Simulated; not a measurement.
**The stack of graphene under Cl-CC-Cl chair, shifted by two thirds of the diagonal under a gate**

How does the stack of graphene under Cl-CC-Cl chair, shifted by two thirds of the diagonal take up charge from its gate?

Method: plane-wave DFT, PBE-D3(BJ), built-in PAW.

## 1. Set-up

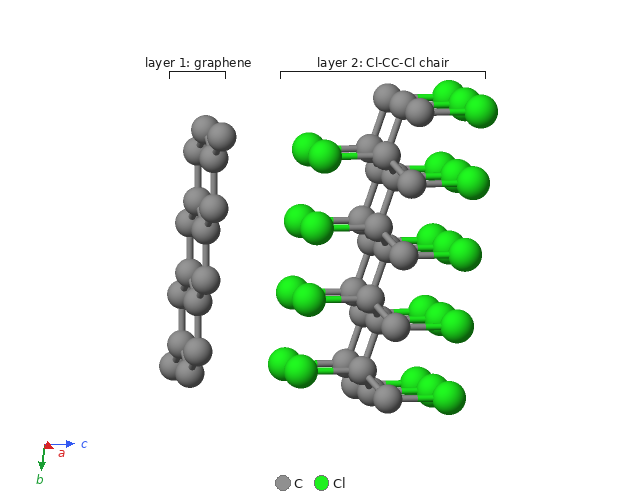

Start, viewed from the side, with the c axis across the page; carbon grey, chlorine green. 2×4×1 cells are drawn. Some periodic images of atoms are drawn too.

The cell holds 6 atoms: 4 C and 2 Cl. Cell: a = 2.487 Å, b = 2.487 Å, c = 45.592 Å, α = 90.0°, β = 90.0°, γ = 120.0°. Regions: layer 1: graphene, 2 atoms (2 C); layer 2: Cl-CC-Cl chair, 4 atoms (2 Cl and 2 C). Vacuum lies along c.

## 2. Relaxation

The starting cell is a guess, so the in-plane lattice and the atoms are relaxed first, with the slab cut off from its images along the normal.

input.yaml reads:

```yaml
crystal:
  lattice:
    - [2.4875, 0.0, 0.0]
    - [-1.24375, 2.1542381919, 0.0]
    - [0.0, 0.0, 45.591666668]
  atoms:
    - { symbol: C, position: [0.6666666667, 0.3333333333, 0.4200329007] }
    - { symbol: C, position: [0.3333333333, 0.6666666667, 0.4200329007] }
    - { symbol: Cl, position: [0.3333333333, 0.6666666667, 0.490769512] }
    - { symbol: C, position: [0.3333333333, 0.6666666667, 0.5298117346] }
    - { symbol: C, position: [0.0, 0.0, 0.5409248766] }
    - { symbol: Cl, position: [0.0, 0.0, 0.5799670993] }
  periodic: [true, true, false]
kpoints:
  mp_grid: { grid: [18, 18, 1] }
hamiltonian:
  xc: pbe
  dispersion: d3bj
scf:
  occupations: { method: fermi_dirac, width: 0.05 }
  convergence: { dr2_threshold: 1.0e-09 }
relax:
  f_tol: 0.004
  max_steps: 90
  cell: {}
output:
  write_potential: true
  write_density: true
  volumetric_format: npy
```

On the command line:

```
dft run input.yaml --threads 4 --pin off --max-ram 12288MiB --backend cpu --events-out ev --progress --plain --runs-dir out
```

Numbers of over 12 decimals in the logs are rounded to 6 here.

The log of the run:

```text
Warning: relax.cell: scf.convergence.dr2_threshold = 1e-9 eV is looser than the 2.00667731056e-10 eV advised for a relaxation that steers and ends on the stress (1e-10 eV for each atom of the cell: 6, times the square of relax.cell.stress_2d_tol = 0.05 N/m over 17.3 Å (the atoms' height at the walk's start and 5 Å past either face), 2.892e-2 GPa, over a crystal's default 0.05). What an SCF threshold leaves in a stress goes as its square root, and in the free energy as the threshold itself, and one threshold admits the most on a small cell: [figures from the program's tests cut] Set scf.convergence.dr2_threshold to 2.00667731056e-10 eV or tighter. [rest of the remark cut]
Engine: dft, aarch64-unknown-linux-gnu
Pseudopotentials: kind: paw
Pseudopotential: C, paw, valence charge 4, recommended cutoff 420 eV (normal), C.paw
Pseudopotential: Cl, paw, valence charge 7, recommended cutoff 420 eV (normal), Cl.paw
Functional definition: PBE
  parameter kappa = 0.804
  parameter beta = 0.066725
  exchange = pbe_x(kappa = kappa, mu = beta*pi^2/3)
  correlation = pbe_c(beta = beta)
Crystal: 6 atoms, lattice volume = 244.311 Å³
Basis set: ecut = 420 eV, 4587 PW (Γ), exchange–correlation on 36×36×640 points (8 copies of the dense FFT grid, shifted against one another)
Bands: 21, of which v1, the nominal top of the filled ones, is band 15 counted from 1 (14 counted from 0)
Symmetry: 6 space group operations
Space group: P3m1 (ITA 156), of the structure as read, at distance tolerance 6.3e-5 Å
k-points: 37 of 324 (time reversal used)
Non-local potential: C, projectors of the file, l = 0: 2, l = 1: 2, l = 2: 1
Non-local potential: Cl, projectors of the file, l = 0: 2, l = 1: 2, l = 2: 2
PAW form: soft (Blöchl's): semilocal exchange-correlation on the pseudo side does not see the compensation charge
PAW one-centre angular grid: C, 110 points (default); XC on 64 Gauss nodes
PAW one-centre angular grid: Cl, 110 points (default); XC on 64 Gauss nodes
Initial density: superposition of atomic densities (neutral atoms: chi_scale 0, normalization atom), corrected by the library's trained network
Initial wavefunctions: pseudopotential atomic-orbital guess
Functional: x = pbe(κ = 0.804, μ = 0.219515), c = pbe(β = 0.066725)
SCF iter   1: F=—  HF=-3157.968083 eV  |F-HF|=—  |Δ(HF+E_count)|=         —  Δρ=7.62e-3  dr2=1.01e0  ethr=1.77e-3  ⟨swp⟩=16.0  Hψ=7961  notcnv=0  defer=8
preconditioner: auto → LDOS  [insulator: Δε(μ)=0.219 eV  Ē_g=13.701 eV  σ=0.050 eV  W_gap=0.67  n_scr=26 (ndim 8)  ℏωp=13.0 eV  f_vac=0.752  D(μ)=0.60/eV (n_scr^D=8)  ε∞_Penn≈1.9  β→1.0]
SCF iter   2: F=—  HF=-3157.979100 eV  |F-HF|=—  |Δ(HF+E_count)|=   1.10e-2  Δρ=8.26e-3  dr2=1.84e0  ethr=1.77e-3  ⟨swp⟩=4.5  Hψ=1901  notcnv=0  defer=43
SCF iter   3: F=—  HF=-3157.856044 eV  |F-HF|=—  |Δ(HF+E_count)|=   1.23e-1  Δρ=1.16e-3  dr2=1.44e-2  ethr=1.77e-3  ⟨swp⟩=3.3  Hψ=1571  notcnv=0  defer=40
SCF iter   4: F=—  HF=-3157.855810 eV  |F-HF|=—  |Δ(HF+E_count)|=   2.34e-4  Δρ=5.23e-4  dr2=6.81e-3  ethr=4.80e-5  ⟨swp⟩=4.1  Hψ=2140  notcnv=0  defer=41
SCF iter   5: F=—  HF=-3157.855522 eV  |F-HF|=—  |Δ(HF+E_count)|=   2.88e-4  Δρ=1.99e-4  dr2=1.15e-3  ethr=2.27e-5  ⟨swp⟩=2.4  Hψ=998  notcnv=0  defer=41
SCF iter   6: F=—  HF=-3157.855503 eV  |F-HF|=—  |Δ(HF+E_count)|=   1.81e-5  Δρ=5.61e-5  dr2=2.76e-5  ethr=3.85e-6  ⟨swp⟩=2.2  Hψ=1152  notcnv=0  defer=41
SCF iter   7: F=—  HF=-3157.855507 eV  |F-HF|=—  |Δ(HF+E_count)|=   3.36e-6  Δρ=2.21e-5  dr2=5.19e-6  ethr=9.19e-8  ⟨swp⟩=3.3  Hψ=1706  notcnv=0  defer=41
SCF iter   8: F=—  HF=-3157.855509 eV  |F-HF|=—  |Δ(HF+E_count)|=   2.35e-6  Δρ=7.39e-6  dr2=2.01e-7  ethr=1.73e-8  ⟨swp⟩=3.1  Hψ=1409  notcnv=0  defer=41
SCF iter   9: F=—  HF=-3157.855493 eV  |F-HF|=—  |Δ(HF+E_count)|=   1.62e-5  Δρ=2.25e-6  dr2=3.45e-8  ethr=6.70e-10  ⟨swp⟩=3.3  Hψ=1720  notcnv=0  defer=41
SCF iter  10: F=—  HF=-3157.855493 eV  |F-HF|=—  |Δ(HF+E_count)|=   3.17e-8  Δρ=7.56e-7  dr2=3.94e-9  ethr=1.15e-10  ⟨swp⟩=3.2  Hψ=1519  notcnv=0  defer=41
SCF iter  11: F=-3157.855493 eV  HF=-3157.855493 eV  |F-HF|=1.80e-9  |Δ(HF+E_count)|=   1.55e-8  Δρ=1.78e-7  dr2=1.61e-10  ethr=3.33e-12  ⟨swp⟩=12.1  Hψ=6502  notcnv=0
SCF 1 converged in 11 iterations: F = -3157.855493 eV  dr2 = 1.61e-10
  greatest PAW one-centre occupation: 0.926 electrons in one spin orbital (limit 2), on the Cl atom at site 2 (counted from 0), in its partial waves of l = 0
relax step   1: F+E_penalty+E_count = -3157.85549302 eV  Δ(F+E_penalty+E_count) = +0.000e0 eV  max|allowed force component| = 2.213e0 eV/Å  Δτ_max = 0.0000 Å  P = +53.921 N/m  Ω = 244.311 Å³  fix = [c, alpha, beta]  reactions: c +0.000 N/m  (11 SCF iters, accepted)
Crystal: 6 atoms, lattice volume = 264.493 Å³
Basis set: ecut = 420 eV, 5283 PW (Γ), exchange–correlation on 36×36×640 points (8 copies of the dense FFT grid, shifted against one another)
Initial density: handed on by an earlier stage of this run
Initial wavefunctions: those handed on with the density
SCF iter   1: F=—  HF=-3159.207534 eV  |F-HF|=—  |Δ(HF+E_count)|=         —  Δρ=2.20e-2  dr2=1.29e0  ethr=3.10e-3  ⟨swp⟩=16.2  Hψ=6598  notcnv=0  defer=3
preconditioner: auto → LDOS  [metal: Δε(μ)=0.024 eV  Ē_g=13.451 eV  σ=0.050 eV  W_gap=0.12  n_scr=26 (ndim 8)  ℏωp=12.5 eV  f_vac=0.745  D(μ)=1.05/eV (n_scr^D=12)  β→1.0]
SCF iter   2: F=—  HF=-3159.251115 eV  |F-HF|=—  |Δ(HF+E_count)|=   4.36e-2  Δρ=1.19e-2  dr2=1.37e0  ethr=3.10e-3  ⟨swp⟩=4.3  Hψ=2254  notcnv=0  defer=50
SCF iter   3: F=—  HF=-3158.871666 eV  |F-HF|=—  |Δ(HF+E_count)|=   3.79e-1  Δρ=2.38e-3  dr2=2.73e-2  ethr=3.10e-3  ⟨swp⟩=4.1  Hψ=1930  notcnv=0  defer=49
SCF iter   4: F=—  HF=-3158.874272 eV  |F-HF|=—  |Δ(HF+E_count)|=   2.61e-3  Δρ=1.86e-3  dr2=2.23e-1  ethr=9.09e-5  ⟨swp⟩=4.5  Hψ=2238  notcnv=0  defer=46
SCF iter   5: F=—  HF=-3158.867330 eV  |F-HF|=—  |Δ(HF+E_count)|=   6.94e-3  Δρ=5.47e-4  dr2=8.57e-3  ethr=9.09e-5  ⟨swp⟩=3.0  Hψ=1158  notcnv=0  defer=45
SCF iter   6: F=—  HF=-3158.866993 eV  |F-HF|=—  |Δ(HF+E_count)|=   3.36e-4  Δρ=2.95e-4  dr2=4.30e-3  ethr=2.86e-5  ⟨swp⟩=2.4  Hψ=1221  notcnv=0  defer=44
SCF iter   7: F=—  HF=-3158.866844 eV  |F-HF|=—  |Δ(HF+E_count)|=   1.49e-4  Δρ=1.25e-4  dr2=9.37e-4  ethr=1.43e-5  ⟨swp⟩=1.4  Hψ=815  notcnv=0  defer=44
SCF iter   8: F=—  HF=-3158.866824 eV  |F-HF|=—  |Δ(HF+E_count)|=   2.07e-5  Δρ=2.97e-5  dr2=2.18e-5  ethr=3.12e-6  ⟨swp⟩=2.0  Hψ=960  notcnv=0  defer=44
SCF iter   9: F=—  HF=-3158.866830 eV  |F-HF|=—  |Δ(HF+E_count)|=   6.49e-6  Δρ=2.02e-5  dr2=3.09e-6  ethr=7.26e-8  ⟨swp⟩=2.8  Hψ=1414  notcnv=0  defer=44
[...]
relax step  10: F+E_penalty+E_count = -3159.17272432 eV  Δ(F+E_penalty+E_count) = -4.027e-4 eV  max|allowed force component| = 1.851e-2 eV/Å  Δτ_max = 0.0023 Å  P = -0.061 N/m  Ω = 285.113 Å³  energy of the carried Pulay correction = -6.842e-4 eV  fix = [c, alpha, beta]  reactions: c -0.000 N/m  (8 SCF iters, accepted)
relax step  11: F+E_penalty+E_count = -3159.17277353 eV  Δ(F+E_penalty+E_count) = -4.921e-5 eV  max|allowed force component| = 4.024e-3 eV/Å  Δτ_max = 0.0020 Å  P = -0.005 N/m  Ω = 285.050 Å³  energy of the carried Pulay correction = -6.507e-4 eV  fix = [c, alpha, beta]  reactions: c -0.000 N/m  (7 SCF iters, accepted)
relax step  12: F+E_penalty+E_count = -3159.17277528 eV  Δ(F+E_penalty+E_count) = -1.750e-6 eV  max|allowed force component| = 2.911e-4 eV/Å  Δτ_max = 0.0001 Å  P = -0.001 N/m  Ω = 285.048 Å³  energy of the carried Pulay correction = -6.495e-4 eV  fix = [c, alpha, beta]  reactions: c -0.000 N/m  (5 SCF iters, accepted)
iter 1 solved again at ethr=1.40e-6 eV; its pass at ethr=3.10e-3 eV (dr2=4.19e-4 eV) is discarded
SCF iter   1: F=—  HF=-3159.173337 eV  |F-HF|=—  |Δ(HF+E_count)|=         —  Δρ=1.15e-5  dr2=7.27e-8  ethr=1.40e-6  ⟨swp⟩=4.5  Hψ=10069  notcnv=0
eigensolver tolerance schedule: the retry pair's looser diagonalisation over-reported the residual by 5757.47 of it (diagonalisation noise at an unbounded share of the residual, at the tolerance the schedule requests for it); recorded, not acted on — ethr = c·dr2/N_el stays at c = 1.0e-1
preconditioner: auto → LDOS  [metal: Δε(μ)=0.078 eV  Ē_g=13.036 eV  σ=0.050 eV  W_gap=0.34  n_scr=26 (ndim 8)  ℏωp=12.0 eV  f_vac=0.759  D(μ)=0.71/eV (n_scr^D=8)  β→1.0]
SCF iter   2: F=—  HF=-3159.173377 eV  |F-HF|=—  |Δ(HF+E_count)|=   3.99e-5  Δρ=4.33e-6  dr2=4.27e-8  ethr=2.42e-10  ⟨swp⟩=5.6  Hψ=3230  notcnv=0
SCF iter   3: F=—  HF=-3159.173377 eV  |F-HF|=—  |Δ(HF+E_count)|=   3.91e-7  Δρ=1.42e-6  dr2=4.30e-9  ethr=1.42e-10  ⟨swp⟩=2.8  Hψ=1401  notcnv=0
SCF iter   4: F=—  HF=-3159.173377 eV  |F-HF|=—  |Δ(HF+E_count)|=   3.71e-7  Δρ=8.89e-7  dr2=8.04e-9  ethr=1.43e-11  ⟨swp⟩=3.2  Hψ=1711  notcnv=0
iter 5 met the thresholds in force, and the SCF goes on: an eigenvalue changes by 5.03 meV, over its tolerance of 1.07 meV (output.eigenvalues, Limitations)
SCF iter   5: F=-3159.173377 eV  HF=-3159.173377 eV  |F-HF|=1.80e-8  |Δ(HF+E_count)|=   1.45e-8  Δρ=1.53e-7  dr2=1.20e-10  ethr=3.33e-12  ⟨swp⟩=15.6  Hψ=7958  notcnv=0
iter 6 met the thresholds in force, and the SCF goes on: an eigenvalue changes by 3.25 meV, over its tolerance of 1.03 meV (output.eigenvalues, Limitations)
SCF iter   6: F=-3159.173377 eV  HF=-3159.173377 eV  |F-HF|=9.30e-9  |Δ(HF+E_count)|=   8.62e-9  Δρ=6.70e-8  dr2=1.86e-11  ethr=1.00e-12  ⟨swp⟩=8.0  Hψ=5243  notcnv=0
Mixer restart at iter 6: flushing history
SCF iter   7: F=-3159.173377 eV  HF=-3159.173377 eV  |F-HF|=2.31e-9  |Δ(HF+E_count)|=   9.47e-9  Δρ=1.91e-7  dr2=2.35e-9  ethr=1.00e-12  ⟨swp⟩=2.0  Hψ=940  notcnv=0  κ⁻¹=1.0e0(r=1)
SCF iter   8: F=-3159.173377 eV  HF=-3159.173377 eV  |F-HF|=4.80e-10  |Δ(HF+E_count)|=  5.55e-11  Δρ=9.42e-8  dr2=3.94e-10  ethr=1.00e-12  ⟨swp⟩=8.5  Hψ=4979  notcnv=0
SCF 13 converged in 8 iterations: F = -3159.173377 eV  dr2 = 3.94e-10
relax step  13: F+E_penalty+E_count = -3159.17337708 eV  Δ(F+E_penalty+E_count) = -6.018e-4 eV  max|allowed force component| = 2.924e-4 eV/Å  Δτ_max = 0.0000 Å  P = +0.005 N/m  Ω = 285.048 Å³  fix = [c, alpha, beta]  reactions: c +0.000 N/m  stress off target by 4.69e-3 N/m on what of the cell is left free  SCF on the basis re-selected at this cell (its energy is not comparable with the rows above)  (8 SCF iters)
basis re-selected at this cell: Δ(F+E_penalty+E_count) = -6.018e-4 eV, ΔP = +0.005 N/m vs the last step (what re-selecting the basis moved, of the pressure what is left beyond the Pulay correction that the steps carried, after the strain that the cell walked since its last selection, with what the two solves' SCF thresholds leave and, on support functions, any second-order correction that the steps lacked; it is no m [...]
WARN: The output density's exchange-correlation potential varies sharply where the density is thin. Do not read a vacuum level from v_tot or v_xc, or from such a field of the output density. On a cell that repeats whose density bears no net charge and no dipole along the vacuum's axis use v_es (v_loc + v_h of the components); under efield.dipole_correction with no amplitude use v_es + v_field, which holds any externa [...]
SCF converged after 8 iterations
an eigenvalue changed by more than its tolerance at an iteration that met the thresholds in force, so the SCF went on 2 times, its first undamped step at iteration 6: the last check found none over its tolerance
Free energy (F): -3159.173377 eV
Harris-Foulkes:  -3159.173377 eV  (|F-HF|=4.80e-10)
Internal energy: -3159.167698 eV  (E = F + TS)
E sigma→0 (E₀):  -3159.170538 eV
Entropy (-TS):   -0.005679 eV (-0.946 meV/atom)
Fermi energy:    -3.443889 eV
--- Per-component energies (eV) ---
  E_band       = -386.442153
  E_kinetic    = 679.232093
  E_local      = -108669.286414  (includes V_loc(G=0)·N_el)
  E_nonlocal   = 162.392330
  E_hartree    = 53969.999007
  E_xc         = -405.197324
  E_vxc        = -480.896885  (∫ρ·V_xc dr)
  E_paw        = -1713.572330  (= ΣΔE_a)
  E_vpaw       = -17.882034  (= ΣTr[D̂ρ^β])
  E_aug_tail   = 0.000214  (compensation charges beyond the density's cutoff)
  E_ewald      = 52818.313016
  E_disp       = -1.048289  (pairwise vdW)
  E_smearing   = -0.005679  (= −TS)
  E_closure    = 0.000000  (closes the sum)
  Σ components = -3159.173377   (vs F -3159.173377, Δ=0.00e0)
--- Forces (eV/Å), atoms counted from 1 ---
  atom   1  C      0.00000000    -0.00000000     0.00023071
  atom   2  C     -0.00000000     0.00000000    -0.00029143
  atom   3  Cl    -0.00000000     0.00000000    -0.00000381
  atom   4  C      0.00000000    -0.00000000    -0.00014097
  atom   5  C     -0.00000000     0.00000000     0.00018813
  atom   6  Cl     0.00000000     0.00000000     0.00002331
  max |Σ_I F_I| component: 5.94e-6 eV/Å
--- 2D stress c σ (N/m, compression-positive) ---
        0.004693      -0.000000      -0.000000
       -0.000000       0.004693      -0.000000
       -0.000000      -0.000000       0.000000
  P = ½ c Tr σ = 0.0047 N/m
--- Band table (eV; the first three rows and the last of 37) ---
  k-point 0: bands = [... 11 lower, -4.3481, -4.3481, -3.3737, -3.2833, -3.2833, -1.2713, -0.6702, -0.1749, ... 2 higher]
  k-point 1: bands = [... 11 lower, -4.6738, -4.3971, -3.6208, -3.3541, -3.2728, -1.1809, -0.5835, -0.0823, ... 2 higher]
  k-point 2: bands = [... 11 lower, -5.4942, -4.5489, -4.4313, -3.5513, -3.0804, -0.9787, -0.3602, -0.0602, ... 2 higher]
  k-point 36: bands = [... 11 lower, -9.3254, -9.2651, -9.2227, -4.1544, -4.1378, -0.2375, 0.0575, 0.8750, ... 2 higher]
  the weakly bound empty levels are not read free of the cell's end (no_gap_told)
--- Relaxed structure (11 steps of the walk, 11 accepted, 2 SCFs on fresh bases) ---
  F+E_penalty+E_count = -3159.17337708 eV   max|allowed force component| = 2.924e-4 eV/Å   (the final SCF, on the basis selected at the relaxed cell)
  cell:  # Å, volume = 285.0477 Å³
    - [2.686895, 7.37910152595526e-18, 0]
    - [-1.343448, 2.326919, 0]
    - [0, 0, 45.591666668]
  atoms:
    - { symbol: C, position: [0.666667, 0.333333, 0.421023] }
    - { symbol: C, position: [0.333333, 0.666667, 0.421026] }
    - { symbol: Cl, position: [0.333333, 0.666667, 0.491071] }
    - { symbol: C, position: [0.333333, 0.666667, 0.529475] }
    - { symbol: C, position: [-1.3797740520191918e-17, -2.1587669922548882e-17, 0.540206] }
    - { symbol: Cl, position: [-1.4837376029123207e-17, -2.1587669922548885e-17, 0.578738] }
```

Elapsed: 73 s, on 4 threads of Arm Neoverse V1, shared host; peak memory 0.64 GiB; 4.7 min of CPU time.

Step by step:

```csv
step,energy less that of the first step (eV),largest force component (eV/Å),volume (Å³)
1,0.0000,2.2125,244.31
2,-1.0113,0.5707,264.49
3,-1.2133,0.4817,276.70
4,-1.2301,0.5398,280.31
5,-1.2640,0.1932,284.15
6,-1.2667,0.0826,284.02
7,-1.2671,0.0021,283.75
8,-1.2671,0.0030,283.80
9*,-1.3168,0.0134,283.80
10,-1.3172,0.0185,285.11
11,-1.3173,0.0040,285.05
12,-1.3173,0.0003,285.05
13*,-1.3179,0.0003,285.05
```

Relaxation steps marked * repeat the geometry before them on a plane-wave basis chosen anew for their cell, so energy and pressure can jump there.

The run keeps the 6 symmetry operations that it works with, so distortions that break them were not tested.

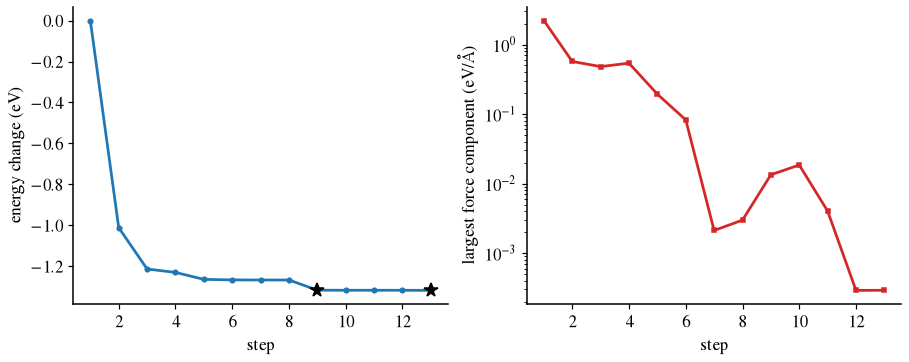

Energy and largest force along the relaxation. Stars mark steps on a basis chosen anew.

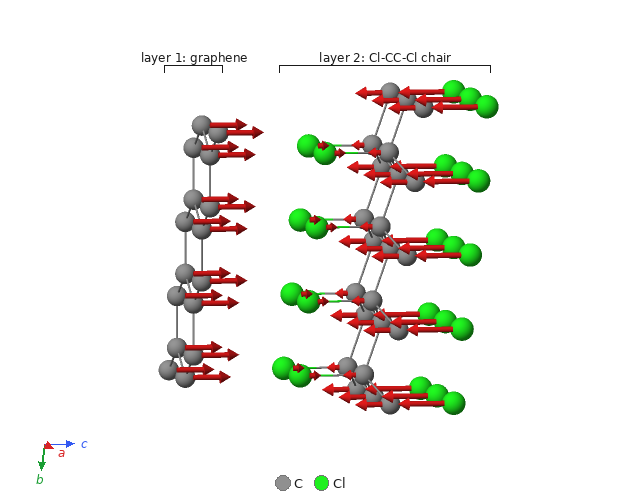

Displacements in the relaxation, exaggerated, measured against the changing cell; the longest in the cell stands for 0.06 Å. 2×4×1 cells are drawn. Some periodic images of atoms are drawn too.

```csv
cell as run,before,after,change
a (Å),2.487,2.687,+8.0 %
b (Å),2.487,2.687,+8.0 %
```

The atoms that moved most (Å, along periodic axes as changes of fractional coordinates times the final cell, across vacuum about the mean position):

```csv
atom,dx,dy,dz,length
Cl6,0.000,0.000,-0.056,0.056
C2,0.000,0.000,0.045,0.045
C1,0.000,0.000,0.045,0.045
C5,0.000,0.000,-0.033,0.033
C4,0.000,0.000,-0.015,0.015
Cl3,0.000,0.000,0.014,0.014
```

The relaxed structure:

```cif
data_structure
_symmetry_space_group_name_H-M 'P 1'
_symmetry_Int_Tables_number 1
_cell_length_a 2.6869
_cell_length_b 2.6869
_cell_length_c 45.5917
_cell_angle_alpha 90.000
_cell_angle_beta 90.000
_cell_angle_gamma 120.000
_cell_volume 285.05
loop_
_atom_site_label
_atom_site_type_symbol
_atom_site_fract_x
_atom_site_fract_y
_atom_site_fract_z
_atom_site_occupancy
C1 C 0.66667 0.33333 0.42102 1
C2 C 0.33333 0.66667 0.42103 1
Cl3 Cl 0.33333 0.66667 0.49107 1
C4 C 0.33333 0.66667 0.52948 1
C5 C 0.00000 0.00000 0.54021 1
Cl6 Cl 0.00000 0.00000 0.57874 1
```

Numbers from this step:

| Quantity | Value |
| --- | --- |
| energy at zero smearing | -3159.1705 eV |

The lattice constant a goes from 2.487 to 2.687 Å.

[end of part 1 of 4]

[Logs are printed without paths, hosts, clocks, repeated set-up lines and the standing remarks that a program may print on its own settings, such as how far it seeks lower states.]

[Hosts, paths, dates, database ids (printed as entryN), source tags and the programs' standing remarks are cut or masked in the printed files.]

[Maps of the electrostatic potential energy from the program leave out the sawtooth potential of an applied field or a dipole correction, so their vacuum need not be flat; planar profiles and work functions include it.]
